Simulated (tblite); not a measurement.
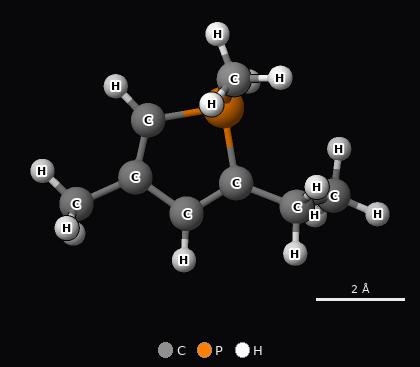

Figure 1. The starting structure (ball-and-stick view, seen at a tilt).

**Geometry relaxation, with input and output: C8H14P (charge +1)**

The run: geometry relaxation of C8H14P, charge +1, SMILES CCC1=CC(C)=C[P@H+]1C. Method and program: GFN2-xTB geometry optimisation, gas phase (tblite 0.8.0).

### Input
```
{"job": {"kind": "relax", "xc": "GFN2-xTB", "basis": "xTB"}, "charge": 1, "multiplicity": 1}
C     -2.613100    -1.090600     0.991700
C     -1.880400    -0.903500    -0.329700
C     -0.476300    -0.417000    -0.102100
C      0.656700    -1.054000    -0.402900
C      1.845800    -0.300200    -0.060700
C      3.196600    -0.863400    -0.320800
C      1.566700     0.912900     0.451000
P     -0.167000     1.184000     0.586900
C     -0.543100     2.332700    -0.719700
H     -2.111400    -1.801000     1.651100
H     -3.633100    -1.471500     0.802000
H     -2.722100    -0.141800     1.532000
H     -1.866600    -1.862500    -0.846700
H     -2.412600    -0.198000    -0.956900
H      0.705900    -2.043100    -0.824800
H      3.341500    -1.787400     0.261100
H      3.337900    -1.080200    -1.378800
H      3.988000    -0.168600    -0.019300
H      2.320700     1.624800     0.766400
H     -0.636900     1.358900     1.907100
H     -0.169500     3.334900    -0.460500
H     -1.631800     2.418200    -0.853100
H     -0.100800     2.043600    -1.663400
```

The first line tells a small driver script what to run in tblite; the rest is the geometry in Å.

Run as:
```bash
OMP_NUM_THREADS=1 python <driver script> task.json out
```

### The program's output
```
step      E/eV     max force
  0    -716.46858    2.152
  1    -716.59310    0.714
  2    -716.64677    0.541
  3    -716.69671    0.456
  4    -716.72071    0.359
  5    -716.73436    0.254
  6    -716.74331    0.188
  7    -716.74967    0.199
  8    -716.75559    0.207
  9    -716.76183    0.191
 10    -716.76811    0.191
 11    -716.77346    0.190
 12    -716.77788    0.183
 13    -716.78143    0.165
 14    -716.78424    0.134
 15    -716.78666    0.095
 16    -716.78908    0.102
 17    -716.79153    0.096
 18    -716.79367    0.096
 19    -716.79522    0.082
 20    -716.79647    0.077
 21    -716.79772    0.074
 22    -716.79894    0.076
 23    -716.79999    0.074
 24    -716.80092    0.069
 25    -716.80201    0.075
 26    -716.80357    0.121
 27    -716.80567    0.128
 28    -716.80794    0.096
 29    -716.80996    0.086
 30    -716.81173    0.096
 31    -716.81334    0.100
 32    -716.81463    0.083
 33    -716.81559    0.066
 34    -716.81649    0.073
 35    -716.81759    0.113
 36    -716.81885    0.117
 37    -716.81983    0.071
 38    -716.82048    0.054
 39    -716.82110    0.053
 40    -716.82187    0.089
 41    -716.82269    0.090
 42    -716.82332    0.048
 43    -716.82372    0.045
 44    -716.82404    0.039
 45    -716.82436    0.052
 46    -716.82466    0.041
 47    -716.82495    0.034
 48    -716.82526    0.039
 49    -716.82566    0.051
 50    -716.82610    0.062
 51    -716.82647    0.048
 52    -716.82674    0.034
 53    -716.82697    0.036
 54    -716.82720    0.035
 55    -716.82743    0.033
 56    -716.82767    0.033
 57    -716.82790    0.033
 58    -716.82816    0.040
 59    -716.82842    0.037
 60    -716.82862    0.025
 61    -716.82876    0.028
 62    -716.82888    0.028
 63    -716.82902    0.029
 64    -716.82921    0.035
 65    -716.82944    0.032
 66    -716.82972    0.042
 67    -716.83007    0.045
 68    -716.83057    0.045
 69    -716.83123    0.055
 70    -716.83187    0.048
 71    -716.83229    0.044
 72    -716.83256    0.037
 73    -716.83278    0.029
 74    -716.83302    0.038
 75    -716.83327    0.043
 76    -716.83347    0.035
 77    -716.83364    0.032
 78    -716.83384    0.038
 79    -716.83407    0.038
 80    -716.83432    0.035
 81    -716.83460    0.038
 82    -716.83494    0.043
 83    -716.83534    0.052
 84    -716.83573    0.045
 85    -716.83604    0.044
 86    -716.83632    0.042
 87    -716.83665    0.045
 88    -716.83717    0.063
 89    -716.83793    0.078
 90    -716.83885    0.086
 91    -716.83972    0.063
 92    -716.84065    0.071
 93    -716.84154    0.075
 94    -716.84252    0.071
 95    -716.84340    0.069
 96    -716.84434    0.067
 97    -716.84502    0.055
 98    -716.84578    0.072
 99    -716.84635    0.073
100    -716.84681    0.058
101    -716.84718    0.050
102    -716.84755    0.030
103    -716.84786    0.029
104    -716.84800    0.027
105    -716.84818    0.025
106    -716.84831    0.023
107    -716.84843    0.020
108    -716.84854    0.023
109    -716.84865    0.022
110    -716.84876    0.019
111    -716.84886    0.019
112    -716.84895    0.020
113    -716.84903    0.019
114    -716.84912    0.019
115    -716.84923    0.020
116    -716.84937    0.025
117    -716.84953    0.028
118    -716.84968    0.029
119    -716.84982    0.031
120    -716.84998    0.026
121    -716.85014    0.023
122    -716.85026    0.018
123    -716.85035    0.020
124    -716.85041    0.018
125    -716.85045    0.014
126    -716.85049    0.013
127    -716.85053    0.013
128    -716.85055    0.010
```

### Trajectory as extended XYZ (Å, eV, eV/Å), 4 of the 129 frames kept, from step=0 to step=128
```
23
Properties=species:S:1:pos:R:3:forces:R:3 step=0 energy=-716.46858
C    -2.6131   -1.0906    0.9917   -0.7410   0.0420   0.3060
C    -1.8804   -0.9035   -0.3297    0.3570  -0.3510   0.2040
C    -0.4763   -0.4170   -0.1021   -1.7580  -1.2060  -0.2940
C     0.6567   -1.0540   -0.4029    0.0310  -0.1810   0.1620
C     1.8458   -0.3002   -0.0607    0.6600  -0.1950  -0.1700
C     3.1966   -0.8634   -0.3208    0.3140   0.2230   0.3870
C     1.5667    0.9129    0.4510    1.3110   0.5290   0.7560
P    -0.1670    1.1840    0.5869    0.6130  -0.2740   0.1930
C    -0.5431    2.3327   -0.7197   -1.0840   1.4790   0.1900
H    -2.1114   -1.8010    1.6511    0.0210   0.0860  -0.2030
H    -3.6331   -1.4715    0.8020    0.5120   0.1650   0.0810
H    -2.7221   -0.1418    1.5320    0.0730  -0.1100  -0.1280
H    -1.8666   -1.8625   -0.8467    0.1210  -0.0050  -0.0930
H    -2.4126   -0.1980   -0.9569   -0.1850   0.2040  -0.1050
H     0.7059   -2.0431   -0.8248    0.0010   0.0520  -0.0980
H     3.3415   -1.7874    0.2611   -0.1770   0.2340  -0.3260
H     3.3379   -1.0802   -1.3788   -0.1360  -0.1390   0.0630
H     3.9880   -0.1686   -0.0193   -0.2310  -0.0750  -0.0430
H     2.3207    1.6248    0.7664   -0.1390  -0.1140  -0.0300
H    -0.6369    1.3589    1.9071    0.0950   0.1920  -0.7820
H    -0.1695    3.3349   -0.4605   -0.0460  -0.1810  -0.0230
H    -1.6318    2.4182   -0.8531    0.1660  -0.0150  -0.0030
H    -0.1008    2.0436   -1.6634    0.2220  -0.3610  -0.0420
23
Properties=species:S:1:pos:R:3:forces:R:3 step=43 energy=-716.82372
C    -2.5938   -1.0644    0.9741    0.0160  -0.0020  -0.0180
C    -1.8693   -1.0110   -0.3718    0.0080   0.0070  -0.0180
C    -0.4893   -0.4815   -0.1988    0.0060   0.0010   0.0080
C     0.6876   -1.1073   -0.3724   -0.0040  -0.0060  -0.0140
C     1.8958   -0.3346   -0.0591   -0.0070  -0.0320  -0.0020
C     3.2246   -0.9511   -0.2512    0.0000   0.0100  -0.0090
C     1.6510    0.9212    0.3820    0.0190  -0.0280  -0.0140
P    -0.1074    1.1842    0.4029    0.0060  -0.0080   0.0010
C    -0.6857    2.5316   -0.6490   -0.0140  -0.0100   0.0100
H    -2.0773   -1.7363    1.6550   -0.0070   0.0190   0.0220
H    -3.6074   -1.4292    0.8355    0.0050   0.0190   0.0120
H    -2.6374   -0.0710    1.4225   -0.0400  -0.0210   0.0010
H    -1.8158   -2.0092   -0.8078   -0.0070  -0.0080   0.0140
H    -2.4346   -0.3747   -1.0576    0.0160   0.0240  -0.0050
H     0.7721   -2.1221   -0.7268    0.0060   0.0070  -0.0030
H     3.2880   -1.8845    0.3087    0.0030   0.0280  -0.0010
H     3.3570   -1.2022   -1.3042    0.0210  -0.0090   0.0070
H     4.0261   -0.2884    0.0597    0.0030   0.0030   0.0060
H     2.3835    1.6545    0.6674    0.0110  -0.0130   0.0060
H    -0.5820    1.3981    1.6789    0.0020  -0.0050   0.0090
H    -0.2975    3.4760   -0.2649   -0.0010   0.0050  -0.0140
H    -1.7752    2.5592   -0.6492   -0.0260   0.0080  -0.0150
H    -0.3177    2.3698   -1.6637   -0.0160   0.0110   0.0160
23
Properties=species:S:1:pos:R:3:forces:R:3 step=85 energy=-716.83604
C    -2.6209   -0.9219    0.9165    0.0000   0.0100   0.0020
C    -1.8339   -1.0256   -0.3903   -0.0030  -0.0060  -0.0020
C    -0.4485   -0.5165   -0.2087    0.0110  -0.0040   0.0170
C     0.7308   -1.1279   -0.4120    0.0140   0.0000   0.0210
C     1.9346   -0.3478   -0.0935    0.0040  -0.0020  -0.0090
C     3.2670   -0.9658   -0.2632   -0.0150  -0.0040   0.0040
C     1.6813    0.9061    0.3503    0.0000  -0.0130   0.0060
P    -0.0826    1.1376    0.4255    0.0140   0.0100   0.0080
C    -0.7868    2.4804   -0.5551   -0.0010   0.0010   0.0030
H    -2.1150   -1.4608    1.7148   -0.0080  -0.0120  -0.0240
H    -3.6113   -1.3490    0.7894   -0.0020   0.0090   0.0030
H    -2.7335    0.1212    1.2160    0.0010   0.0050  -0.0120
H    -1.7964   -2.0602   -0.7320    0.0020  -0.0250   0.0280
H    -2.3421   -0.4394   -1.1612   -0.0080  -0.0040  -0.0080
H     0.8250   -2.1360   -0.7828   -0.0080   0.0150  -0.0140
H     3.3376   -1.8467    0.3762    0.0200   0.0080  -0.0030
H     3.3898   -1.3116   -1.2901    0.0020   0.0260   0.0140
H     4.0731   -0.2816   -0.0142   -0.0420   0.0100  -0.0080
H     2.4068    1.6385    0.6572    0.0080  -0.0260  -0.0290
H    -0.4946    1.2892    1.7320   -0.0110   0.0000  -0.0030
H    -0.4197    3.4397   -0.1893    0.0200  -0.0030   0.0050
H    -1.8746    2.4569   -0.4788   -0.0090  -0.0060   0.0030
H    -0.4907    2.3483   -1.5967    0.0150   0.0110  -0.0020
23
Properties=species:S:1:pos:R:3:forces:R:3 step=128 energy=-716.85055
C    -2.7107   -0.7597    0.8234    0.0010  -0.0010   0.0060
C    -1.8046   -1.1394   -0.3439    0.0070   0.0030   0.0060
C    -0.4303   -0.5992   -0.1589    0.0040   0.0040   0.0060
C     0.7617   -1.1749   -0.3945   -0.0020   0.0000  -0.0030
C     1.9489   -0.3615   -0.1058   -0.0040  -0.0010  -0.0030
C     3.2998   -0.9070   -0.3530   -0.0010   0.0010   0.0010
C     1.6700    0.8709    0.3789    0.0030  -0.0010   0.0010
P    -0.0955    1.0565    0.4946   -0.0010  -0.0020  -0.0070
C    -0.7826    2.4346   -0.4494   -0.0020  -0.0010  -0.0020
H    -2.3331   -1.1796    1.7533    0.0000   0.0050   0.0010
H    -3.7138   -1.1431    0.6604   -0.0010   0.0000   0.0020
H    -2.7737    0.3258    0.9250    0.0000  -0.0040  -0.0030
H    -1.7557   -2.2238   -0.4507   -0.0030  -0.0070   0.0000
H    -2.2251   -0.7376   -1.2709   -0.0050  -0.0010  -0.0080
H     0.8735   -2.1754   -0.7802   -0.0020   0.0030  -0.0040
H     3.4719   -1.7721    0.2881   -0.0090  -0.0010  -0.0020
H     3.3790   -1.2537   -1.3830    0.0040   0.0040   0.0020
H     4.0712   -0.1673   -0.1612    0.0010  -0.0020   0.0020
H     2.3866    1.6227    0.6559    0.0050   0.0030   0.0050
H    -0.5006    1.1720    1.8068    0.0000   0.0030   0.0000
H    -0.4006    3.3723   -0.0429    0.0010  -0.0020  -0.0010
H    -1.8711    2.4294   -0.3918    0.0000  -0.0030   0.0010
H    -0.4698    2.3370   -1.4902    0.0030   0.0010   0.0030
```

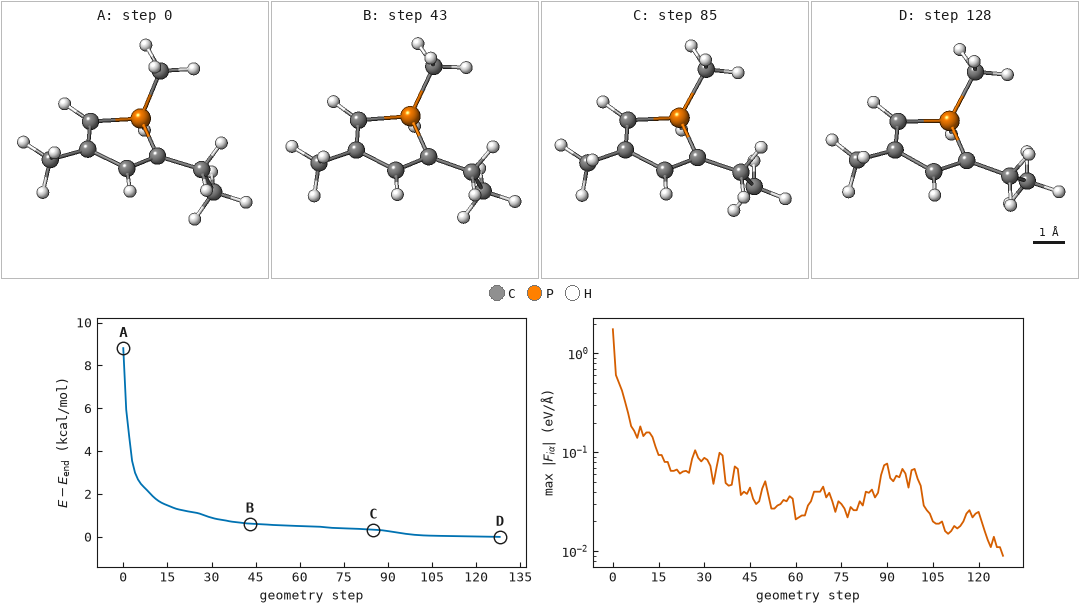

Figure 2. Frames of the relaxation (ball-and-stick view, seen at a tilt) above the curves, on which the letters mark them (steps are counted from 0).

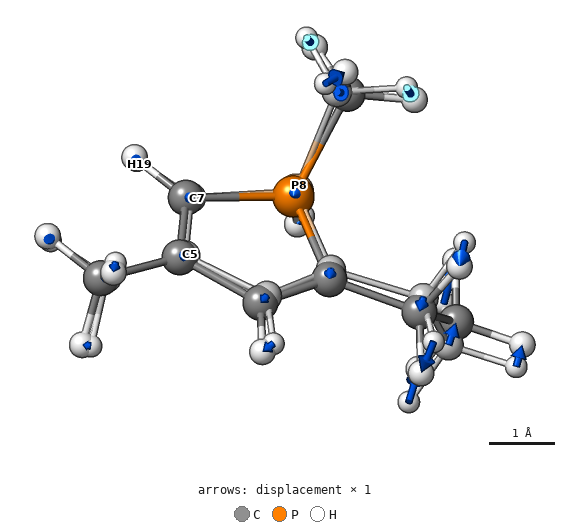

Figure 3. Start (faint) and end (solid) with the displacements as blue arrows, at true length (ball-and-stick view, seen at a tilt). The two geometries are laid on each other by the best rigid fit. The largest move after the best rigid fit is that of H12, 0.76 Å. By element the largest moves are H 0.76 Å, C 0.38 Å, P 0.17 Å. Among the contacts that change: C3–P8 1.770 → 1.811 Å, P8–H20 1.412 → 1.378 Å, P8–C9 1.780 → 1.806 Å, C1–H11 1.105 → 1.086 Å. Among the angles that change: C9–P8–H20 122.4° → 108.8°, C3–P8–C9 105.1° → 116.0°, C7–P8–C9 104.5° → 115.0°. Over 128 geometry steps the energy falls by 8.81 kcal/mol. The largest force component goes from 1.8 to 0.009 eV/Å. (Atoms are counted from 1 in the order of the input.)

### Results in brief

| quantity | value |
| --- | --- |
| outcome | converged |
| total energy | −716.8506 eV |
| hardware | 1 CPU thread, shared host |
| wall time | 1.3 s |
| peak memory | 0.18 GiB |

Hardware used: one thread of Intel Xeon Platinum 8488C. The machine was shared with other jobs.
